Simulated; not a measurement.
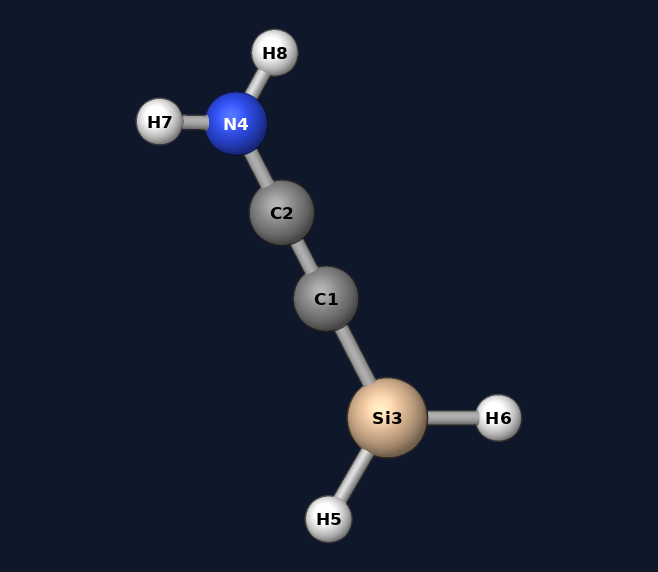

The questions are on Mulliken charges. State: charge +1, singlet. The geometry was computed by an optimisation with PBE0-D4/def2-TZVP. No frequency run is at hand to confirm it as a minimum. Level of theory: RKS PBE0-D4/def2-TZVP.

Give the Mulliken charges atom by atom.

```tsv
atom	value (e)
C1	−0.18
C2	0.13
Si3	0.51
N4	−0.32
H5	0.11
H6	0.11
H7	0.32
H8	0.32
```

Mulliken values depend strongly on the basis set and can even reverse the polarity of a bond.

The PBE0-D4/def2-TZVP run behind this (8 atoms in its input) needed 35 s (wall time) on 2 threads of Intel Xeon Platinum 8259CL. The host was shared, and the program was a development build.
